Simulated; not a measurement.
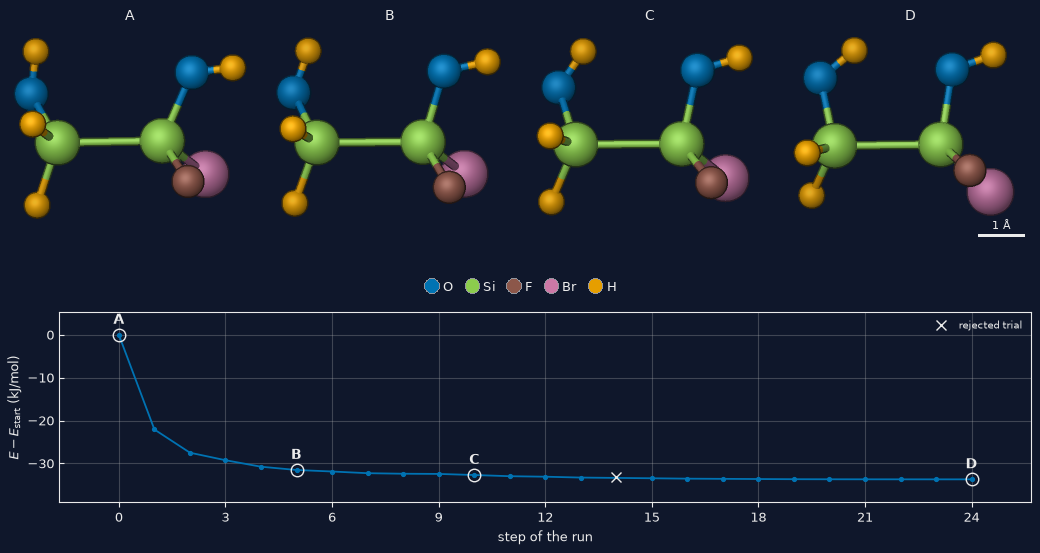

Frames of a relaxation of Si₂H₄O₂BrF, marked on the history of the run. The picture is a ball-and-stick view, seen face on.

The run was meant to prepare an end point of a later path (torsion) calculation, from a guessed geometry; whether the relaxed structure still is that end point isn't judged here.

Theory: RKS PBE-D4/def2-SVP. Settings: no spin polarisation; force threshold 0.015 eV/Å; at most 40 steps.

**What happens along the run?**

The energy falls by 33.7 kJ/mol in 23 accepted moves (24 points after the start). The largest force component goes from 3 to 0.011 eV/Å. The line search rejected the trial step at point 14 of the run, counted from 0. The largest move after the best rigid fit is that of an H atom, 0.91 Å. Largest moves by element: H 0.91 Å, O 0.55 Å, Br 0.51 Å, F 0.34 Å, Si 0.12 Å. Among the contacts that change: O–Si 1.612 → 1.684 Å, H–O 0.922 → 0.975 Å, Si–Si 2.318 → 2.351 Å, H–Si 1.476 → 1.507 Å. Bond angles that change, for instance: Si–Si–O 114.6° → 99.3°, O–Si–Si 112.0° → 101.7°, Si–O–H 120.1° → 111.0°. Among other motions, groups turn about O–Si by about 50°, Si–Si by about 35°. Cost: 77 s on 2 threads of Arm Neoverse V1 (shared host), peak memory 0.19 GiB. From step 0 to 5: an H atom moves most (0.30 Å), energy −31.5 kJ/mol. From step 5 to 10: an H atom moves most (0.37 Å), energy −1.17 kJ/mol. From step 10 to 24: O and Br atoms move most (0.39 Å), energy −1.01 kJ/mol.

```csv
step,"E − E(0), kJ/mol","largest force component, eV/Å",note
0,0.00,2.9763,
1,-22.07,1.0268,
2,-27.48,0.6291,
3,-29.23,0.4100,
4,-30.75,0.1887,
5,-31.52,0.3376,
6,-31.87,0.2184,
7,-32.26,0.0741,
8,-32.39,0.1663,
9,-32.43,0.3306,
10,-32.69,0.1507,
11,-32.97,0.0788,
12,-33.08,0.1900,
13,-33.28,0.1234,
14,-33.18,0.1426,rejected
15,-33.45,0.0364,
16,-33.54,0.0736,
17,-33.58,0.0923,
18,-33.63,0.0579,
19,-33.67,0.0255,
20,-33.68,0.0164,
21,-33.69,0.0264,
22,-33.69,0.0359,
23,-33.70,0.0238,
24,-33.70,0.0110,
```
